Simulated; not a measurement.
# B2O: a trial structure relaxed, part 2 of 2

Aim: relax B2O from this start, anti-fluorite type (Fm-3m, No. 225), and see where it ends.

DFT PBE, scalar-relativistic, plane waves, PAW. Earlier steps stand in the parts before.

### 4 The relaxation

Input file input.yaml:

```yaml
crystal:
  lattice:
    - [0.0, 2.4612918543, 2.4612918543]
    - [2.4612918543, 0.0, 2.4612918543]
    - [2.4612918543, 2.4612918543, 0.0]
  atoms:
    - { symbol: B, position: [0.25, 0.25, 0.25] }
    - { symbol: B, position: [0.75, 0.75, 0.75] }
    - { symbol: O, position: [0.0, 0.0, 0.0] }
basis:
  ecutwfc: 420
kpoints:
  mp_grid: { grid: [16, 16, 16] }
hamiltonian:
  xc: pbe
scf:
  occupations: { method: gaussian, width: 0.1 }
output:
  forces: true
  stress: true
  eigenvalues: true
  write_density: true
  write_potential: true
  elf: true
  volumetric_format: npy
relax:
  adjacent_minimum: "off"
  f_tol: 0.01
  max_steps: 80
  cell: { stress_tol: 0.05 }
```

The run is started by

```
$ dft run input.yaml --threads 1 --pin off --max-ram 2560MiB --backend cpu --events-out ev --progress --plain --runs-dir out
```

The log of the run:

```text
Warning: RAYON_NUM_THREADS=1 ignored (pool sized by the plan → 1); use --threads N
Engine: dft, x86_64-unknown-linux-gnu
Pseudopotentials: kind: paw
Pseudopotential: B, paw, valence charge 3, recommended cutoff 420 eV (normal), B.paw
Pseudopotential: O, paw, valence charge 6, recommended cutoff 420 eV (normal), O.paw
Functional definition: PBE
  parameter kappa = 0.804
  parameter beta = 0.06672455060314922
  exchange = pbe_x(kappa = kappa, mu = beta*pi^2/3)
  correlation = pbe_c(beta = beta)
Crystal: 3 atoms, lattice volume = 29.821 Å³
Basis set: ecut = 420 eV, 561 PW (Γ), exchange–correlation on 48×48×48 points (8 copies of the dense FFT grid, shifted against one another)
Bands: 10, of which v1, the nominal top of the filled ones, is band 6 counted from 1 (5 counted from 0)
Symmetry: 48 space group operations
Space group: Fm-3m (ITA 225), of the structure as read, at distance tolerance 3.1e-5 Å
k-points: 145 of 4096
Non-local potential: B, projectors of the file, l = 0: 2, l = 1: 2, l = 2: 1
Non-local potential: O, projectors of the file, l = 0: 2, l = 1: 2, l = 2: 1
PAW form: soft (Blöchl's): semilocal exchange-correlation on the pseudo side does not see the compensation charge
PAW one-centre angular grid: B, 110 points (default); XC on 64 Gauss nodes
PAW one-centre angular grid: O, 110 points (default); XC on 64 Gauss nodes
Initial density: superposition of atomic densities (neutral atoms: chi_scale 0, normalization atom), corrected by the library's trained network
Initial wavefunctions: pseudopotential atomic-orbital guess
Functional: x = pbe(κ = 0.804, μ = 0.2195149727645171), c = pbe(β = 0.06672455060314922)
SCF iter   1: F=—  HF=-869.875289 eV  |F-HF|=—  |Δ(HF+E_count)|=         —  Δρ=1.26e-2  dr2=5.97e-2  ethr=1.77e-3  ⟨swp⟩=4.7  Hψ=8310  notcnv=0
preconditioner: auto → none  [metal: Δε(μ)=0.012 eV  Ē_g=10.179 eV  σ=0.100 eV  W_gap=0.07  n_scr=8 (ndim 8)  ℏωp=23.6 eV  f_vac=0.000  D(μ)=1.26/eV (n_scr^D=14)  sad-step TF]
SCF iter   2: F=—  HF=-869.870065 eV  |F-HF|=—  |Δ(HF+E_count)|=   5.22e-3  Δρ=9.30e-3  dr2=3.30e-2  ethr=4.98e-4  ⟨swp⟩=1.0  Hψ=2610  notcnv=0
SCF iter   3: F=—  HF=-869.865646 eV  |F-HF|=—  |Δ(HF+E_count)|=   4.42e-3  Δρ=3.25e-3  dr2=3.88e-3  ethr=2.75e-4  ⟨swp⟩=1.0  Hψ=1449  notcnv=0
SCF iter   4: F=—  HF=-869.865199 eV  |F-HF|=—  |Δ(HF+E_count)|=   4.47e-4  Δρ=2.47e-4  dr2=1.10e-5  ethr=3.23e-5  ⟨swp⟩=1.4  Hψ=1664  notcnv=0
SCF iter   5: F=—  HF=-869.865206 eV  |F-HF|=—  |Δ(HF+E_count)|=   6.54e-6  Δρ=2.17e-5  dr2=7.94e-8  ethr=9.13e-8  ⟨swp⟩=2.6  Hψ=2331  notcnv=0
SCF iter   6: F=-869.865206 eV  HF=-869.865206 eV  |F-HF|=2.07e-9  |Δ(HF+E_count)|=   1.81e-7  Δρ=3.75e-6  dr2=4.09e-9  ethr=6.62e-10  ⟨swp⟩=5.1  Hψ=7846  notcnv=0
SCF 1 converged in 6 iterations: F = -869.865206 eV  dr2 = 4.09e-9
relax step   1: F+E_penalty+E_count = -869.86520605 eV  Δ(F+E_penalty+E_count) = +0.000e0 eV  max|allowed force component| = 4.318e-17 eV/Å  Δτ_max = 0.0000 Å  P = +0.589 GPa  Ω = 29.821 Å³  (6 SCF iters, dr2 threshold 1.00e-7 eV, accepted)
Crystal: 3 atoms, lattice volume = 29.946 Å³
Initial density: handed on by an earlier stage of this run
Initial wavefunctions: those handed on with the density
iter 1 solved again at ethr=1.65e-6 eV; its pass at ethr=3.10e-3 eV (dr2=1.98e-4 eV) is discarded
SCF iter   1: F=—  HF=-869.865208 eV  |F-HF|=—  |Δ(HF+E_count)|=         —  Δρ=7.27e-4  dr2=2.01e-4  ethr=1.65e-6  ⟨swp⟩=1.0  Hψ=9107  notcnv=0
preconditioner: auto → none  [metal: Δε(μ)=0.006 eV  Ē_g=10.212 eV  σ=0.100 eV  W_gap=0.04  n_scr=8 (ndim 8)  ℏωp=23.5 eV  f_vac=0.000  D(μ)=1.33/eV (n_scr^D=14)]
SCF iter   2: F=—  HF=-869.865191 eV  |F-HF|=—  |Δ(HF+E_count)|=   1.69e-5  Δρ=3.27e-4  dr2=4.44e-5  ethr=1.65e-6  ⟨swp⟩=1.0  Hψ=1450  notcnv=0
SCF iter   3: F=—  HF=-869.865183 eV  |F-HF|=—  |Δ(HF+E_count)|=   7.75e-6  Δρ=3.09e-5  dr2=3.40e-7  ethr=3.70e-7  ⟨swp⟩=1.0  Hψ=1458  notcnv=0
iter 4 did not close the SCF: its close was put off for the readings that it lacked (scf_convergence_deferred on its scf_iter line)
SCF iter   4: F=-869.865183 eV  HF=-869.865183 eV  |F-HF|=2.75e-9  |Δ(HF+E_count)|=   1.65e-8  Δρ=3.75e-6  dr2=1.51e-9  ethr=2.83e-9  ⟨swp⟩=1.5  Hψ=1672  notcnv=0
iter 5 did not close the SCF: its close was put off for the readings that it lacked (scf_convergence_deferred on its scf_iter line)
SCF iter   5: F=-869.865183 eV  HF=-869.865183 eV  |F-HF|=1.61e-11  |Δ(HF+E_count)|=   3.59e-9  Δρ=3.39e-7  dr2=2.78e-11  ethr=1.26e-11  ⟨swp⟩=2.0  Hψ=2185  notcnv=0
SCF iter   6: F=-869.865183 eV  HF=-869.865183 eV  |F-HF|=9.09e-13  |Δ(HF+E_count)|=  2.73e-12  Δρ=8.26e-8  dr2=1.63e-12  ethr=1.00e-12  ⟨swp⟩=3.7  Hψ=5436  notcnv=0
SCF 2 converged in 6 iterations: F = -869.865183 eV  dr2 = 1.63e-12
relax step   2: F+E_penalty+E_count = -869.86518288 eV  Δ(F+E_penalty+E_count) = +2.317e-5 eV  max|allowed force component| = 4.348e-16 eV/Å  Δτ_max = 0.0000 Å  P = +0.272 GPa  Ω = 29.946 Å³  energy of the carried Pulay correction = -3.592e-4 eV  (6 SCF iters, dr2 threshold 3.00e-7 eV, accepted)
Crystal: 3 atoms, lattice volume = 30.054 Å³
Basis set: ecut = 420 eV, 609 PW (Γ), exchange–correlation on 48×48×48 points (8 copies of the dense FFT grid, shifted against one another)
iter 1 solved again at ethr=1.21e-6 eV; its pass at ethr=3.10e-3 eV (dr2=1.45e-4 eV) is discarded
SCF iter   1: F=—  HF=-869.864982 eV  |F-HF|=—  |Δ(HF+E_count)|=         —  Δρ=6.20e-4  dr2=1.47e-4  ethr=1.21e-6  ⟨swp⟩=1.0  Hψ=9111  notcnv=0
preconditioner: auto → none  [metal: Δε(μ)=0.013 eV  Ē_g=10.192 eV  σ=0.100 eV  W_gap=0.07  n_scr=8 (ndim 8)  ℏωp=23.5 eV  f_vac=0.000  D(μ)=1.31/eV (n_scr^D=14)]
SCF iter   2: F=—  HF=-869.864971 eV  |F-HF|=—  |Δ(HF+E_count)|=   1.03e-5  Δρ=2.80e-4  dr2=3.27e-5  ethr=1.21e-6  ⟨swp⟩=1.0  Hψ=1450  notcnv=0
SCF iter   3: F=—  HF=-869.864966 eV  |F-HF|=—  |Δ(HF+E_count)|=   5.69e-6  Δρ=2.63e-5  dr2=2.45e-7  ethr=2.72e-7  ⟨swp⟩=1.0  Hψ=1457  notcnv=0
iter 4 did not close the SCF: its close was put off for the readings that it lacked (scf_convergence_deferred on its scf_iter line)
SCF iter   4: F=-869.864966 eV  HF=-869.864966 eV  |F-HF|=2.04e-9  |Δ(HF+E_count)|=   1.10e-8  Δρ=3.21e-6  dr2=1.10e-9  ethr=2.05e-9  ⟨swp⟩=1.5  Hψ=1673  notcnv=0
iter 5 did not close the SCF: its close was put off for the readings that it lacked (scf_convergence_deferred on its scf_iter line)
SCF iter   5: F=-869.864966 eV  HF=-869.864966 eV  |F-HF|=1.24e-11  |Δ(HF+E_count)|=   2.54e-9  Δρ=2.93e-7  dr2=2.10e-11  ethr=9.21e-12  ⟨swp⟩=2.0  Hψ=2186  notcnv=0
SCF iter   6: F=-869.864966 eV  HF=-869.864966 eV  |F-HF|=2.27e-13  |Δ(HF+E_count)|=  2.16e-12  Δρ=7.17e-8  dr2=1.24e-12  ethr=1.00e-12  ⟨swp⟩=3.5  Hψ=5364  notcnv=0
SCF 3 converged in 6 iterations: F = -869.864966 eV  dr2 = 1.24e-12
relax step   3: F+E_penalty+E_count = -869.86496574 eV  Δ(F+E_penalty+E_count) = +2.171e-4 eV  max|allowed force component| = 4.533e-16 eV/Å  Δτ_max = 0.0000 Å  P = +0.000 GPa  Ω = 30.054 Å³  energy of the carried Pulay correction = -6.680e-4 eV  (6 SCF iters, dr2 threshold 1.85e-7 eV, accepted)
Initial wavefunctions: pseudopotential atomic-orbital guess (no wavefunctions were taken with the density)
iter 1 solved again at ethr=1.61e-7 eV; its pass at ethr=3.10e-3 eV (dr2=1.93e-5 eV) is discarded
SCF iter   1: F=—  HF=-869.865661 eV  |F-HF|=—  |Δ(HF+E_count)|=         —  Δρ=8.59e-5  dr2=1.89e-7  ethr=1.61e-7  ⟨swp⟩=2.7  Hψ=11722  notcnv=0
preconditioner: auto → none  [metal: Δε(μ)=0.009 eV  Ē_g=10.189 eV  σ=0.100 eV  W_gap=0.05  n_scr=8 (ndim 8)  ℏωp=23.5 eV  f_vac=0.000  D(μ)=1.31/eV (n_scr^D=14)]
SCF iter   2: F=—  HF=-869.865677 eV  |F-HF|=—  |Δ(HF+E_count)|=   1.57e-5  Δρ=4.08e-5  dr2=2.83e-8  ethr=1.57e-9  ⟨swp⟩=2.5  Hψ=2292  notcnv=0
SCF iter   3: F=—  HF=-869.865679 eV  |F-HF|=—  |Δ(HF+E_count)|=   2.66e-6  Δρ=4.94e-6  dr2=4.62e-10  ethr=2.36e-10  ⟨swp⟩=2.1  Hψ=2122  notcnv=0
iter 4 did not close the SCF: its close was put off for the readings that it lacked (scf_convergence_deferred on its scf_iter line)
SCF iter   4: F=-869.865679 eV  HF=-869.865679 eV  |F-HF|=1.59e-11  |Δ(HF+E_count)|=   3.95e-8  Δρ=2.61e-7  dr2=2.42e-11  ethr=3.85e-12  ⟨swp⟩=2.1  Hψ=2175  notcnv=0
iter 5 did not close the SCF: its close was put off for the readings that it lacked (scf_convergence_deferred on its scf_iter line)
SCF iter   5: F=-869.865679 eV  HF=-869.865679 eV  |F-HF|=1.14e-13  |Δ(HF+E_count)|=  6.82e-13  Δρ=2.48e-8  dr2=8.17e-14  ethr=1.00e-12  ⟨swp⟩=1.0  Hψ=1450  notcnv=0
SCF iter   6: F=-869.865679 eV  HF=-869.865679 eV  |F-HF|=3.41e-13  |Δ(HF+E_count)|=  3.41e-13  Δρ=5.54e-9  dr2=5.46e-15  ethr=1.00e-12  ⟨swp⟩=2.9  Hψ=4727  notcnv=0
SCF 4 converged in 6 iterations: F = -869.865679 eV  dr2 = 5.46e-15
relax step   4: F+E_penalty+E_count = -869.86567948 eV  Δ(F+E_penalty+E_count) = -7.137e-4 eV  max|allowed force component| = 4.780e-16 eV/Å  Δτ_max = 0.0000 Å  P = +0.043 GPa  Ω = 30.054 Å³  stress off target by 4.29e-2 GPa  SCF on the basis re-selected at this cell (its energy is not comparable with the rows above)  (6 SCF iters)
basis re-selected at this cell: Δ(F+E_penalty+E_count) = -7.137e-4 eV, ΔP = +0.042 GPa vs the last step (what re-selecting the basis moved, of the pressure what is left beyond the Pulay correction that the steps carried, after the strain that the cell walked since its last selection, with what the two solves' SCF thresholds leave and, on support functions, any second-order correction that the steps lacked; it is no measure of the basis error at this ecutwfc). This SCF's stress stands 4.29e-2 GPa from its target on what of the cell is left free (relax.cell.stress_tol is 5.00e-2 GPa) and its largest allowed force component is 4.78e-16 eV/Å (relax.f_tol is 1.00e-2 eV/Å): within both
SCF converged after 6 iterations
Free energy (F): -869.865679 eV
Harris-Foulkes:  -869.865679 eV  (|F-HF|=3.41e-13)
Internal energy: -869.859154 eV  (E = F + TS)
E sigma→0 (E₀):  -869.862417 eV
Entropy (-TS):   -0.006526 eV (-2.175 meV/atom)
Fermi energy:    6.942468 eV
--- Per-component energies (eV) ---
  E_band       = -11.728707
  E_kinetic    = 242.199345
  E_local      = -414.536059  (includes V_loc(G=0)·N_el)
  E_nonlocal   = 79.718432
  E_hartree    = 139.791002
  E_xc         = -130.553854
  E_vxc        = -160.628777  (∫ρ·V_xc dr)
  E_paw        = -312.456394  (= ΣΔE_a)
  E_vpaw       = -38.065818  (= ΣTr[D̂ρ^β])
  E_aug_tail   = 0.002166  (compensation charges beyond the density's cutoff)
  E_ewald      = -474.023792
  E_smearing   = -0.006526  (= −TS)
  E_closure    = 0.000000  (closes the sum)
  Σ components = -869.865679   (vs F -869.865679, Δ=0.00e0)
--- Forces (eV/Å), atoms counted from 1 ---
  atom   1  B      0.00000000    -0.00000000    -0.00000000
  atom   2  B     -0.00000000     0.00000000     0.00000000
  atom   3  O     -0.00000000     0.00000000     0.00000000
  max |Σ_I F_I| component: 1.11e-16 eV/Å
--- Stress (GPa, compression-positive) ---
        0.042895       0.000000      -0.000000
       -0.000000       0.042895       0.000000
       -0.000000       0.000000       0.042895
  P = ⅓ Tr σ = 0.0429 GPa (0.429 kbar)
--- Band table (eV; the first three rows and the last of 145) ---
  k-point 0: bands = ["-13.8672", "-0.5312", "1.7831", "1.7831", "1.7831", "6.6706", "6.6706", "6.6706", "8.6179", "12.7539"]
  k-point 1: bands = ["-13.8458", "-0.6897", "1.7484", "1.7484", "1.8758", "6.4719", "6.7382", "6.7382", "8.9235", "12.6278"]
  k-point 2: bands = ["-13.7838", "-1.0829", "1.6524", "1.6524", "2.0534", "6.1673", "6.9229", "6.9229", "9.5386", "12.3112"]
  k-point 144: bands = ["-13.0337", "-1.9127", "-1.9127", "-0.6234", "6.1287", "6.3681", "6.3681", "7.0474", "10.6580", "10.6580"]
--- Relaxed structure (3 steps of the walk, 3 accepted, 1 SCFs on fresh bases) ---
  F+E_penalty+E_count = -869.86567948 eV   max|allowed force component| = 4.780e-16 eV/Å   (the final SCF, on the basis selected at the relaxed cell)
  cell:  # Å, volume = 30.0541 Å³
    - [7.897826650988165e-34, 2.467692346007868, 2.467692346007868]
    - [2.467692346007868, 5.6049092361851485e-34, 2.467692346007868]
    - [2.467692346007868, 2.467692346007868, -5.35014063454037e-34]
  atoms:
    - { symbol: B, position: [0.24999999999999997, 0.24999999999999997, 0.24999999999999997] }
    - { symbol: B, position: [0.7499999999999999, 0.7499999999999999, 0.7499999999999999] }
    - { symbol: O, position: [-5.501864761716388e-35, -7.865628881564904e-35, 2.525423849884138e-34] }
```

Wall time 5.6 s (1 thread of Intel Xeon 6975P-C (Granite Rapids), shared host); peak memory 0.39 GiB.

Relaxation path:

| step | energy from step 1 (eV/cell) | largest force component (eV/Å) | pressure (GPa) | volume (Å³) |
| --- | --- | --- | --- | --- |
| 1 | 0.0000 | 0.0000 | 0.59 | 29.82 |
| 2 | 0.0000 | 0.0000 | 0.27 | 29.95 |
| 3 | 0.0002 | 0.0000 | 0.00 | 30.05 |
| 4 | -0.0005 | 0.0000 | 0.04 | 30.05 |

Step 1 is the start. Step 4 repeats the geometry before it on a plane-wave basis chosen anew for that cell, so its energy need not be comparable with the rows above.

Lengths and angles in the start's conventional setting:

|  | before | after | change |
| --- | --- | --- | --- |
| a (Å) | 4.923 | 4.935 | +0.3 % |
| b (Å) | 4.923 | 4.935 | +0.3 % |
| c (Å) | 4.923 | 4.935 | +0.3 % |
| volume (Å³/atom) | 9.94 | 10.02 | +0.8 % |
| shortest distance (Å) | 2.132 | 2.137 | +0.3 % |
| space group (0.01 Å) | Fm-3m | Fm-3m | same |

Forces and stress were held to the start's 48 operations: a distortion of lower symmetry was not tested.

The maps below are laid out on this run's own conventional cell (a, b, c = 4.935, 4.935, 4.935 Å).

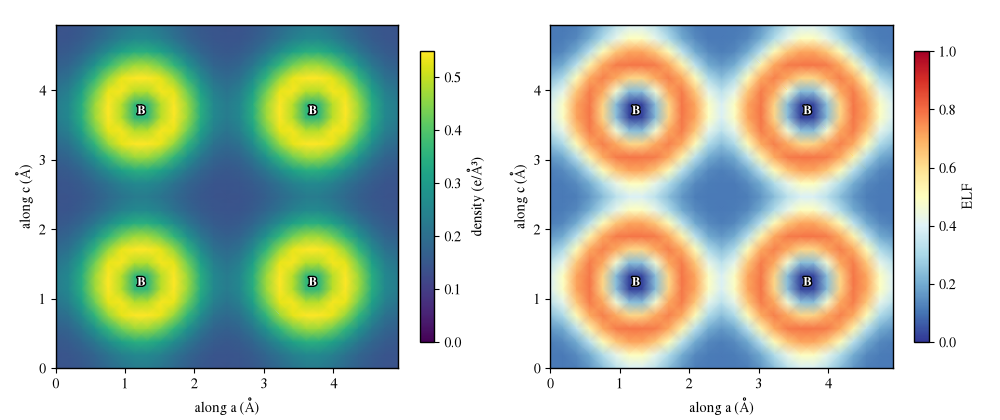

Density (left) and ELF (right) in a lattice plane of the grid's cell (edges 4.94 and 4.94 Å, at 0.250 of the third edge), which holds B. Only atoms in the plane are labelled. Both are smooth fields of the valence electrons: close to the nuclei they are not physical.

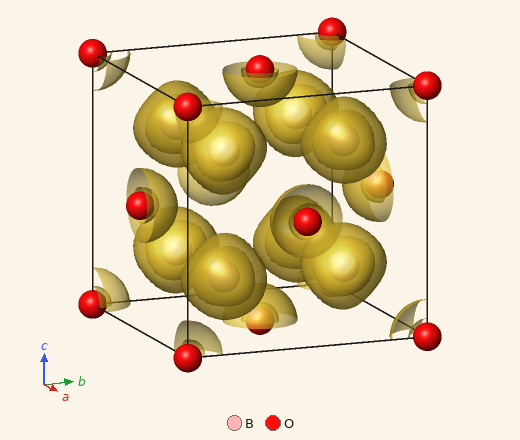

Surface of ELF = 0.73, drawn in one cell.

The highest ELF values outside the cores: 0.82 in the shell around O, 0.5 Å from O; 0.79 in the shell around B, 0.7 Å from B.

### 5 Changed: xc pbesol

Input file input.yaml:

```yaml
crystal:
  lattice:
    - [0.0, 2.467692346, 2.467692346]
    - [2.467692346, 0.0, 2.467692346]
    - [2.467692346, 2.467692346, 0.0]
  atoms:
    - { symbol: B, position: [0.25, 0.25, 0.25] }
    - { symbol: B, position: [0.75, 0.75, 0.75] }
    - { symbol: O, position: [0.0, 0.0, 0.0] }
basis:
  ecutwfc: 420
kpoints:
  mp_grid: { grid: [16, 16, 16] }
hamiltonian:
  xc: pbesol
scf:
  occupations: { method: gaussian, width: 0.1 }
output:
  forces: true
  eigenvalues: true
  stress: true
```

The run is started by

```
$ dft run input.yaml --threads 1 --pin off --max-ram 2560MiB --backend cpu --events-out ev --progress --plain --runs-dir out
```

The log of the run (excerpt; [...] marks lines left out):

```text
Warning: RAYON_NUM_THREADS=1 ignored (pool sized by the plan → 1); use --threads N
[...]
[... 3 set-up lines as earlier in the session ...]
Functional definition: PBEsol
[...]
Crystal: 3 atoms, lattice volume = 30.054 Å³
Basis set: ecut = 420 eV, 609 PW (Γ), exchange–correlation on 48×48×48 points (8 copies of the dense FFT grid, shifted against one another)
Bands: 10, of which v1, the nominal top of the filled ones, is band 6 counted from 1 (5 counted from 0)
[... 2 set-up lines as earlier in the session ...]
k-points: 145 of 4096
[...]
SCF iter   1: F=—  HF=-856.835474 eV  |F-HF|=—  |Δ(HF+E_count)|=         —  Δρ=2.19e-2  dr2=1.52e-1  ethr=1.77e-3  ⟨swp⟩=4.7  Hψ=8323  notcnv=0
[...]
SCF iter   6: F=-856.812460 eV  HF=-856.812460 eV  |F-HF|=5.71e-11  |Δ(HF+E_count)|=   3.19e-9  Δρ=6.75e-7  dr2=5.48e-11  ethr=5.63e-10  ⟨swp⟩=2.1  Hψ=4761  notcnv=0
[...]
SCF converged after 6 iterations
Free energy (F): -856.812460 eV
[...]
E sigma→0 (E₀):  -856.808799 eV
Entropy (-TS):   -0.007321 eV (-2.440 meV/atom)
Fermi energy:    6.898829 eV
[...]
--- Forces (eV/Å), atoms counted from 1 ---
  atom   1  B     -0.00000000     0.00000000     0.00000000
  atom   2  B     -0.00000000     0.00000000    -0.00000000
  atom   3  O     -0.00000000     0.00000000    -0.00000000
[...]
--- Stress (GPa, compression-positive) ---
       -4.462353       0.000000       0.000000
        0.000000      -4.462353       0.000000
        0.000000       0.000000      -4.462353
  P = ⅓ Tr σ = -4.4624 GPa (-44.624 kbar)
--- Band table (eV; the first three rows and the last of 145) ---
  k-point 0: bands = ["-13.8711", "-0.5389", "1.6904", "1.6904", "1.6904", "6.6335", "6.6335", "6.6335", "8.6904", "12.7398"]
[...]
```

It took 1.2 s on 1 thread of Intel Xeon 6975P-C (Granite Rapids), shared host; peak memory 0.35 GiB.

```csv
run,ending,energy change,pressure (GPa),gap (eV),force (eV/Å),cycles,time
step 4,converged,-,0.0,0.00,0.00,-,5.6 s
variant,converged,not comparable,-4.5,0.00,0.00,6,1.2 s
```

Total energies don't compare across a change of functional; the pressure goes from 0.0 to -4.5 GPa. At this fixed cell a lower pressure means that this functional prefers a smaller volume than the reference.

### 6 Results

What follows sums up all 2 parts. Changes of volume or cell count from the first structure of part 1.

Formation energies count from the elements, computed with the same settings in runs not shown here.

```
                          quantity                                                                      value
               cell (conventional)  a = 4.935 Å, b = 4.935 Å, c = 4.935 Å, α = 90.00°, β = 90.00°, γ = 90.00°
                       space group                                                            Fm-3m (No. 225)
                            volume                                                              10.02 Å³/atom
                   gap on the mesh                                                               none (metal)
formation energy from the elements                                                             +2.312 eV/atom
```

The space group stayed Fm-3m, and from the first guess the volume went from 6.69 to 10.02 Å³/atom. The formation energy of +2.31 eV/atom is positive, so the elements lie lower than this structure; another structure of the compound can lie lower. Spin polarisation is off in the runs that give these values; a magnetic solution could lie lower.
